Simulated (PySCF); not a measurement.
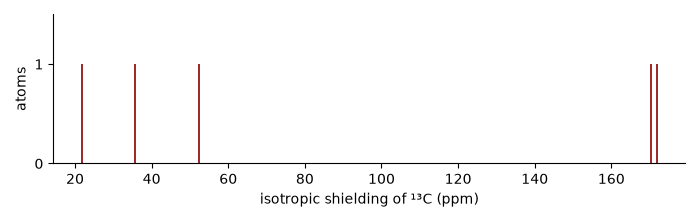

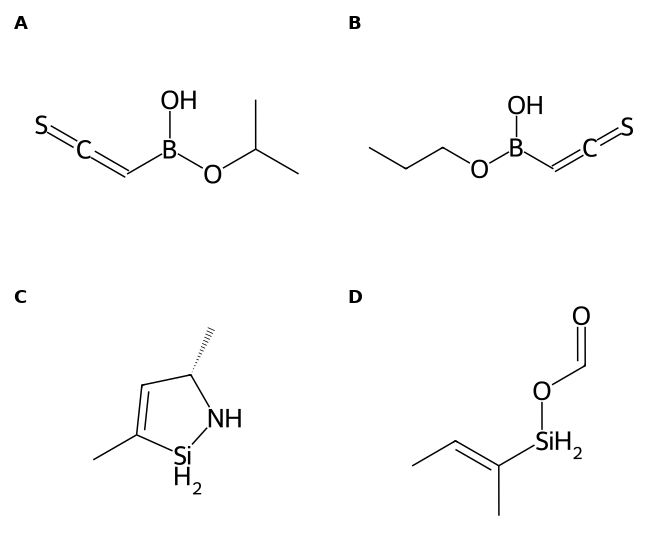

The sticks are computed shieldings of one of the molecules, for one fixed geometry (GFN2-xTB) with near-equal lines merged to their mean. Low shielding means a high chemical shift. Method: GIAO PBE0/pcSseg-1 NMR shielding, non-relativistic, gas phase (PySCF 2.14.0).

Match the spectrum to a structure.

Answer. D, `C/C=C(\C)[SiH2]OC=O`. Its 5 C atoms give lines at 21.8, 35.8, 52.5, 170.2, 171.8 ppm.

The geometry is semi-empirical. Around B, Si such bond lengths and angles can be off by a tenth of an ångström or more and by several degrees, and values that hang on the shape move with them.

Cost: 4 timed runs behind this (PBE0/pcSseg-1 NMR shielding; inputs of 18 atoms) took 24 to 42 s of wall time each, on one thread of Arm Neoverse V2. The hosts were shared with other jobs.
